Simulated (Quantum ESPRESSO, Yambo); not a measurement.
# A GW chain in Yambo: SnSeS (1T monolayer (Janus)), part 3 of 3

Aim: the G0W0 gap of SnSeS (1T monolayer (Janus)) on PBE, step by step.

Quantum ESPRESSO 7.5 and Yambo 5.3.0; PBE and many-body steps on it, plane waves. Known limits of the many-body steps: not at the basis limit; no spin-orbit coupling.

So far. Step 3 (Bands along the symmetry lines): The gap is 0.962 eV, −0.059 eV from the run before at this level. Step 4 (Empty states on the mesh, 6×6×1 mesh, 153 bands): On this mesh the gap is 0.962 eV.

## Step 6: Screening and self-energy, 6×6×1 mesh, 153 bands, screening to 142.9 eV

G0W0 replaces the xc potential by the self-energy, built once from these orbitals. Only a window of levels is corrected, while the sums run over the empty bands that the input names.

This step: G0W0 on PBE, plane waves, norm-conserving pseudopotentials.

gw1.in

```
HF_and_locXC
gw0
dyson
ppa
em1d
rim_cut
rim_w
RandQpts= 3000000
RandGvec= 100 RL
CUTGeo= "slab z"
RandGvecW= 9 RL
EXXRLvcs= 104 Ry
VXCRLvcs= 416 Ry
Chimod= "HARTREE"
% BndsRnXp
 1 | 153 |
%
NGsBlkXp= 10.5 Ry
% LongDrXp
 1 | 1 | 0 |
%
% GbndRnge
 1 | 153 |
%
DysSolver= "n"
ExtendOut
PPAPntXp= 27.21138 eV
% QPkrange
 1 | 7 | 22 | 28 |
%
```

The run is started by

```sh
> OMP_NUM_THREADS=1 mpirun -n 4 yambo -F gw1.in -J gw1 -C gw1 > gw1.log
```

Log:

```text
 Yambo, version 5.3.0

 [02] CORE Variables Setup
 =========================

  [... cell, symmetries and grids as in the set-up ...]

  [02.05] Energies & Occupations
  ==============================

  [X] === General ===
  [X] Electronic Temperature                        :  0.000000  0.000000 [eV K]
  [X] Bosonic    Temperature                        :  0.000000  0.000000 [eV K]
  [X] Finite Temperature mode                       : no
  [X] El. density                                   :  0.27876E+24 [cm-3]
  [X] Fermi Level                                   : -0.454077 [eV]

  [X] === Gaps and Widths ===
  [X] Conduction Band Min                           :  0.961698 [eV]
  [X] Valence Band Max                              :  0.000000 [eV]
  [X] Filled Bands                                  :  26
  [X] Empty Bands                                   :   27  153
  [X] Direct Gap                                    :  1.358854 [eV]
  [X] Direct Gap localized at k                     :   4
  [X] Indirect Gap                                  :  0.961698 [eV]
  [X] Indirect Gap between kpts                     :   1   4
  [X] Last valence band width                       :  0.774653 [eV]
  [X] 1st conduction band width                     :  1.298098 [eV]

 [03] Transferred momenta grid and indexing
 ==========================================

 IBZ Q-points                                      :   7
 BZ  Q-points                                      :   36

 K/Q-points units:
 rlu = crystal or reduced units; cc = cartesian coordinates; iku = interal k-units

 Q [1]          [rlu]:  0.000000  0.000000  0.000000
 Q [2]          [rlu]: -0.23073E-16  0.16667       0.0000
 Q [3]          [rlu]: -0.46145E-16  0.33333       0.0000
 Q [4]          [rlu]:  0.69218E-16 -0.50000       0.0000
 Q [5]          [rlu]:  0.166667  0.166667  0.000000
 Q [6]          [rlu]:  0.166667  0.333333  0.000000
 Q [7]          [rlu]:  0.333333  0.333333  0.000000

 [04] Coloumb potential Random Integration (RIM)
 ===============================================

 Performing RIM of v_slab

  [04.01] RIM initialization
  ==========================

  * Diagonal components only detected *

  8 x (sBL volume)        :  0.043788 [a.u.]
  sBZ random points       :  3000000
  Points outside the sBZ  :  24001124
  RL volume               :  0.197045 [a.u.]
  Integrated volume       :  0.197036 [a.u.]

  [04.02] RIM integrals
  =====================

  Gamma point sphere radius             :  0.039649 [a.u.]
  Points outside the sphere             :  2398760
  [Int_sBZ(q=0) 1/q^2]*(Vol_sBZ)^(-1/3) =:  7.501586
                                 should be <:  7.795600

  Summary of Coulomb integrals for non-metallic bands |Q|[au] RIM/Bare

  Q [1] 0.100000E-4 0.962285 * Q [2] 0.168858 1.002944
  Q [5] 0.292471 1.025942 * Q [3] 0.337716 1.024230
  Q [6] 0.446756 1.017703 * Q [4] 0.506574 1.014875
  Q [7] 0.584941 1.011225
  Non-periodic chartesian directions : none
  Optical renormalization            :  28.34589 [au]
  Polarizability dimension           : length

 [05] Coloumb potential CutOffslab
 =================================

 Cut directionsZ
 Slab Cutoff:Z
 Symmetry test passed : yes

 [06] Dipoles
 ============

  [06.01] Setup: observables and procedures
  =========================================

  [WARNING] [x,Vnl] slows the Dipoles computation. To neglect it rename the ns.kb_pp file

 [07] Dynamic Dielectric Matrix (PPA)
 ====================================

 [WR./gw1//ndb.pp]---------------------------------------------------------------
  Brillouin Zone Q/K grids (IBZ/BZ)                :    7   36    7   36
  RL vectors                                       :  26593 [WF]
  Coulomb cutoff potential                         : slab z
  Electronic Temperature                           :  0.000000 [K]
  Bosonic    Temperature                           :  0.000000 [K]
  PPA    diel. fun.  energies                      : Perdew, Burke & Ernzerhof(X)+Perdew, Burke & Ernzerhof(C)
  wavefunctions                                    : Perdew, Burke & Ernzerhof(X)+Perdew, Burke & Ernzerhof(C)
  Global Gauge                                     : length
  X matrix size                                    :   689
  X band range                                     :    1  153
  X e/h energy range                               : -1.000000 -1.000000 [eV]
  X Time ordering                                  : R
  X Hxc Kernel                                     : HARTREE
  X Drude frequency                                :  0.000000  0.000000
  X poles                                          :  100.0000 [o/o]
  RL vectors in the sum                            :  26593
  [r,Vnl] included                                 : yes
  Field direction                                  :  0.707107E-5  0.707107E-5   0.00000
  BZ energy Double Grid                            : no
  BZ energy DbGd points                            : 0
  BZ Q point size factor                           : -1.000000
  X Optical Averaged directions                    : none

 [08] Local Exchange-Correlation + Non-Local Fock
 ================================================

 [VXC] Plane waves :  180431
 [EXS] Plane waves :  22635

 QP @ state[ 1 ] K range:   1   7
 QP @ state[ 1 ] b range:  22  28

 [xc] Functional : Perdew, Burke & Ernzerhof(X)+Perdew, Burke & Ernzerhof(C)
 [xc] LIBXC used to calculate xc functional
  PP Number of Atomic Species                      :  3
  NLCC RL compoments                               :  180431
  PP Number of Atomic Species                      :  3
  NLCC RL compoments                               :  180431

 [xc] E_xc :  -45.32147 [Ha]
      E_xc :  -90.64294 [Ry]

  Local XC kind (lXC) : Perdew, Burke & Ernzerhof(X)+Perdew, Burke & Ernzerhof(C)
  Non-Local XC kind (nlXC) : Hartree-Fock

  Corrections @ K [1] :  [eV]
 <22|nlXC|22> = -15.60501  0.34319E-17 <22|lXC|22> = -12.48867 -0.94408E-16
 <23|nlXC|23> = -15.92246  0.19312E-16 <23|lXC|23> = -13.31804  0.37873E-33
 <24|nlXC|24> = -15.92246  0.11580E-16 <24|lXC|24> = -13.31804  0.12112E-30
 <25|nlXC|25> = -16.47535 -0.34457E-17 <25|lXC|25> = -14.45446 -0.47204E-16
 <26|nlXC|26> = -16.47532  0.69231E-17 <26|lXC|26> = -14.45446 -0.37763E-15
 <27|nlXC|27> = -9.590999  0.13090E-17 <27|lXC|27> = -12.84623 -0.65285E-26
 <28|nlXC|28> = -7.241612  0.15231E-17 <28|lXC|28> = -11.27862 -0.36036E-27

  Corrections @ K [2] :  [eV]
 <22|nlXC|22> = -15.61025  0.88165E-17 <22|lXC|22> = -12.53034 -0.23602E-15
 <23|nlXC|23> = -15.88258  0.22177E-17 <23|lXC|23> = -13.16183 -0.23602E-16
 <24|nlXC|24> = -15.79419 -0.38251E-17 <24|lXC|24> = -13.20225 -0.18882E-15
[...]
Corrections @ K [3] :  [eV]
[...]
Corrections @ K [4] :  [eV]
[...]
Corrections @ K [5] :  [eV]
[...]
Corrections @ K [6] :  [eV]
[...]
Corrections @ K [7] :  [eV]
[...]
<24|nlXC|24> = -15.72037  0.57713E-18 <24|lXC|24> = -12.21806  0.14161E-15
 <25|nlXC|25> = -15.82719 -0.17153E-17 <25|lXC|25> = -12.89870  0.35403E-16
 <26|nlXC|26> = -15.96810  0.13309E-16 <26|lXC|26> = -13.31523  0.14161E-15
 <27|nlXC|27> = -9.693380 -0.84112E-18 <27|lXC|27> = -13.35409 -0.47204E-16
 <28|nlXC|28> = -6.611761  0.19543E-17 <28|lXC|28> = -11.15717  0.23602E-16

  [08.01] Hartree-Fock occupations report
  =======================================

  [Hartree-Fock] === General ===
  [Hartree-Fock] Electronic Temperature             :  0.000000  0.000000 [eV K]
  [Hartree-Fock] Bosonic    Temperature             :  0.000000  0.000000 [eV K]
  [Hartree-Fock] Finite Temperature mode            : no
  [Hartree-Fock] El. density                        :  0.27876E+24 [cm-3]
  [Hartree-Fock] Fermi Level                        : -0.454077 [eV]

  [Hartree-Fock] === Gaps and Widths ===
  [Hartree-Fock] Conduction Band Min                :  4.145719 [eV]
  [Hartree-Fock] Valence Band Max                   : -2.020857 [eV]
  [Hartree-Fock] Filled Bands                       :  26
  [Hartree-Fock] Empty Bands                        :   27  153
  [Hartree-Fock] Direct Gap                         :  6.884258 [eV]
  [Hartree-Fock] Direct Gap localized at k          :   4
  [Hartree-Fock] Indirect Gap                       :  6.166576 [eV]
  [Hartree-Fock] Indirect Gap between kpts          :   1   4
  [Hartree-Fock] Last valence band width            :  1.406673 [eV]
  [Hartree-Fock] 1st conduction band width          :  1.797781 [eV]

 [09] Dyson equation: Newton solver
 ==================================

  [09.01] RIM-W interpolation
  ===========================

  [WARNING] RIM-W works only for 2D semiconductors with slab cutoff
  Found compatible q grid: 2D
  q_min[ 1 ]:  0.16667      0.37624E-11   0.0000     [rlu]
   0.166667  0.083333  0.000000 [iku]
  q_min[ 2 ]:  0.23073E-16  0.16667       0.0000     [rlu]
   0.23073E-16  0.16667       0.0000     [iku]
  G-vectors :   9
  G-vectors loaded:   63
  Number of interpolated frequencies:  2

  Evaluating coefficients q = 0
  Evaluating coefficients q = 0

  [09.02] RIM-W integrals
  =======================

  8 x (sBL volume)        :  0.043788 [a.u.]
  sBZ random points       :  3000000
  Points outside the sBZ  :  24001124
  RL volume               :  0.197045 [a.u.]
  Integrated volume       :  0.197036 [a.u.]

  [09.03] RIM integrals
  =====================

  Comparison between head Wc = W - v averages: < Wc > [au] RIM-W/RIM

   < -Wc [Q = 1] > 0.316620E-1 0.353276E-4 * < -Wc [Q = 2] > 0.005293 0.005121
   < -Wc [Q = 3] > 0.101481E-2 0.996341E-3 * < -Wc [Q = 4] > 0.351320E-3 0.347449E-3
   < -Wc [Q = 5] > 0.001467 0.001438 * < -Wc [Q = 6] > 0.498540E-3 0.493654E-3
   < -Wc [Q = 7] > 0.242722E-3 0.241496E-3

  Comparison between head Wc = W - v averages: < Wc > [au] RIM-W/RIM

   < -Wc [G = 1,G`=0] > 0.316620E-1 0.353276E-4 * < -Wc [G = 2,G`=0] >-0.001828 0.000000
   < -Wc [G = 3,G`=0] >-0.001829 0.000000 * < -Wc [G = 4,G`=0] >-0.992593E-5  0.00000
   < -Wc [G = 5,G`=0] >-0.990826E-5  0.00000 * < -Wc [G = 6,G`=0] > 0.143753E-3  0.00000
   < -Wc [G = 7,G`=0] > 0.143734E-3  0.00000 * < -Wc [G = 8,G`=0] >-0.256362E-4  0.00000
   < -Wc [G = 9,G`=0] >-0.256347E-4  0.00000

 [10] G0W0 (W PPA)
 =================

 [  GW  ] Bands range     :    1  153
 [GW/PPA] G damping       :  0.100000 [eV]

 QP @ state[ 1 ] K range:   1   7
 QP @ state[ 1 ] b range:  22  28

  Sc/G bands                                       :    1  153
  Sc/G damping                                     :  0.100000 ev
  Sc bands terminator                              : no
  Sx RL components                                 :  22635

  QP @ state[ 1 ] K range                          :   1   7
  QP @ state[ 1 ] b range                          :  22  28
  GF energies kind                                 : Perdew, Burke & Ernzerhof(X)+Perdew, Burke & Ernzerhof(C)
  GF WF`s kind                                     : Perdew, Burke & Ernzerhof(X)+Perdew, Burke & Ernzerhof(C)
  Xs energies kind                                 : Perdew, Burke & Ernzerhof(X)+Perdew, Burke & Ernzerhof(C)
  Xs WF`s kind                                     : Perdew, Burke & Ernzerhof(X)+Perdew, Burke & Ernzerhof(C)

 [14] Game Over & Game summary
```

This step gave:

| Item | Value |
| --- | --- |
| G0W0 gap on the mesh | 2.156 eV |
| starting gap on the mesh | 0.9617 eV |
| k of the valence top | 0, 0, 0 |
| k of the conduction bottom | 0, -0.5, 0 |
| least direct G0W0 gap on the computed points | 2.663 eV |
| Z at the valence top | 0.7579 |
| Z at the conduction bottom | 0.7706 |

The gap on the mesh goes from 0.96 eV to 2.16 eV, a correction of +1.19 eV. The start differs from the 1.02 eV found before because the two sample other k points.

Limits: finite bands, cutoff and mesh; no spin-orbit coupling. v1 is the top filled band, c1 the lowest empty one. The levels before and after the correction (eV, zero at the valence-band top of each column):

```tsv
	conduction bottom	valence top
Kohn-Sham	0.96	0.00
G0W0	2.16	0.00
```

```tsv
	level	energy (eV)
Kohn-Sham	Γ v4-v3	-0.887
Kohn-Sham	Γ v2-v1	0.000
Kohn-Sham	Γ c1	1.644
Kohn-Sham	Γ c2	3.277
Kohn-Sham	(0 -0.5 0) v4	-2.369
Kohn-Sham	(0 -0.5 0) v3	-2.227
Kohn-Sham	(0 -0.5 0) v2	-0.717
Kohn-Sham	(0 -0.5 0) v1	-0.397
Kohn-Sham	(0 -0.5 0) c1	0.962
Kohn-Sham	(0 -0.5 0) c2	4.259
G0W0	Γ v4-v3	-1.063
G0W0	Γ v2-v1	0.000
G0W0	Γ c1	2.851
G0W0	Γ c2	4.374
G0W0	(0 -0.5 0) v4	-2.607
G0W0	(0 -0.5 0) v3	-2.531
G0W0	(0 -0.5 0) v2	-0.965
G0W0	(0 -0.5 0) v1	-0.507
G0W0	(0 -0.5 0) c1	2.156
G0W0	(0 -0.5 0) c2	5.385
```

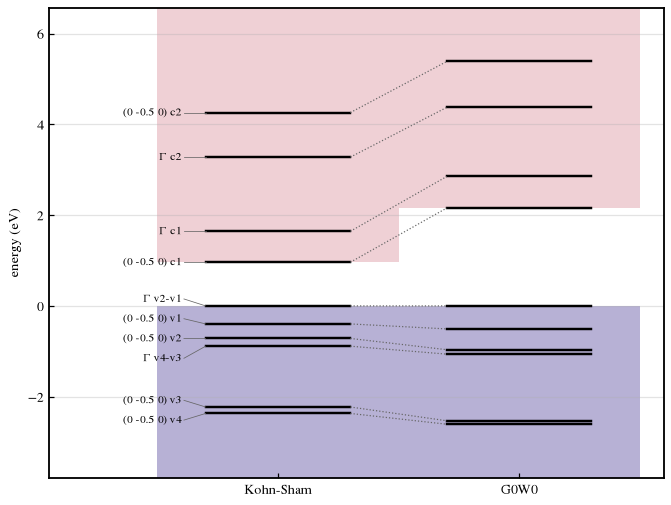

Levels before and after the correction. Shaded: valence and conduction bands.

## Step 7: Where the time went

Times are wall times on the hardware named with each run, good to a factor of about two.

```tsv
step	time	memory (GiB)
ground state	46 s	0.94
bands along the symmetry lines	23 s	0.69
empty states on the mesh	73 s	1.6
```

## Step 8: Outcome

| Property | Result |
| --- | --- |
| PBE gap | 0.96 eV, indirect |
| G0W0 gap on the mesh | 2.16 eV |
| GW settings | 6×6×1 mesh, 153 bands, screening to 142.9 eV, Godby-Needs plasmon pole |
| known limits | not at the basis limit; no spin-orbit coupling |

**Reading.** G0W0 moves the gap on the mesh from 0.96 eV to 2.16 eV (+1.19 eV), with Z of 0.76 and 0.77 at the edges. The dearest step here is «screening and self-energy». Bands and cutoff are finite, so the gap is not at the basis limit. The miss can reach some tenths of an eV and take either sign; the mesh is an error of its own. The many-body steps are scalar-relativistic: spin-orbit coupling is not in them.

[Paths, hosts, dates, memory and timing lines, banners, echoed tables and standing remarks are left out of the program output.]

[Logs are printed without paths, hosts, clocks, repeated set-up lines and the standing remarks that a program may print on its own settings, such as how far it seeks lower states.]

[Runs of the session that timed out or met a known fault of the program may be left out.]

[Hosts, paths, dates, database ids (printed as entryN), source tags and the programs' standing remarks are cut or masked in the printed files.]
